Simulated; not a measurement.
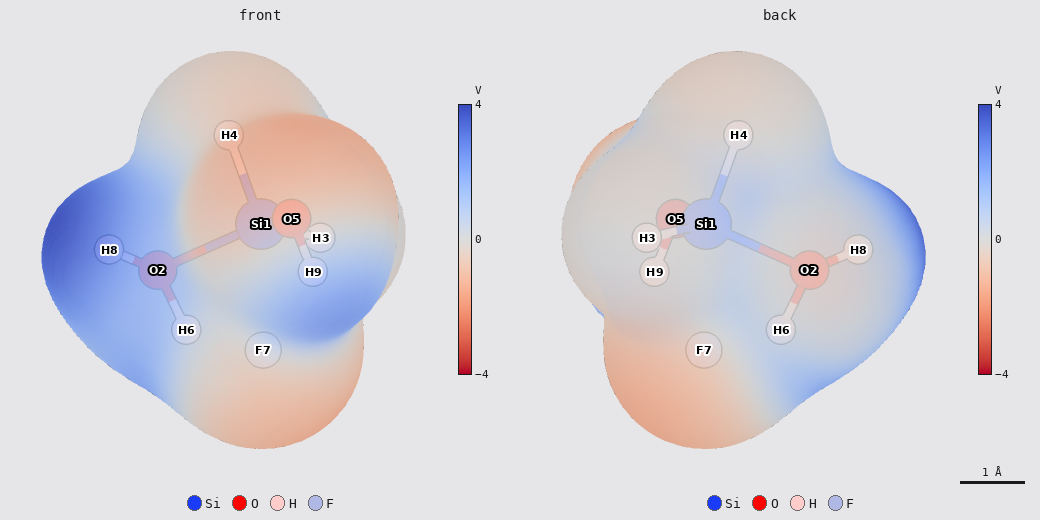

The picture shows: H$_{5}$O$_{2}$Si···F. The electrostatic potential painted on the density surface at 0.002 e/bohr³, seen from the front and from behind; red is negative and blue positive.

A transition-state structure; geometry: PBE0-D4/def2-TZVP.

Computed with RKS PBE0-D4/def2-TZVPP.

The calculation's input:

```
crystal:
  periodic: [false, false, false]
  atoms:
    - {symbol: Si, position_ang: [-0.375321, -0.506602, -0.122479]}
    - {symbol: O, position_ang: [0.593249, 0.139488, 1.286744]}
    - {symbol: H, position_ang: [0.191252, -1.802016, -0.539474]}
    - {symbol: H, position_ang: [-1.555324, -0.820444, 0.735773]}
    - {symbol: O, position_ang: [-1.120317, 0.517611, -1.160661]}
    - {symbol: H, position_ang: [1.280670, 0.487775, 0.519698]}
    - {symbol: F, position_ang: [1.339932, 0.284317, -0.756299]}
    - {symbol: H, position_ang: [0.166554, 0.798211, 1.843165]}
    - {symbol: H, position_ang: [-0.520795, 0.901659, -1.806568]}
basis:
  gaussian: {orbitals: def2-TZVPP}
hamiltonian: {xc: pbe0, dispersion: d4}
output: {orbitals: {seedname: orbitals}}
```

Launched as:

```sh
dft run in.yaml --threads 4 --pin off --events-out ev --progress --plain --max-ram 9574MiB
```

> Which sites attract a positive test charge, and which a negative one?

A positive charge is drawn to the negative regions and a negative charge to the positive ones. The most negative region (about −1.5 V) lies over O5, the most positive (about +3.7 V) over H8. O5 is a likely acceptor of a hydrogen bond.

Timing: a run of the PBE0-D4/def2-TZVPP calculation behind this (9 atoms in its input) needed 3.1 s of wall time on 4 threads of Arm Neoverse V1. The host was shared, so the time is rough. The program was a development build.
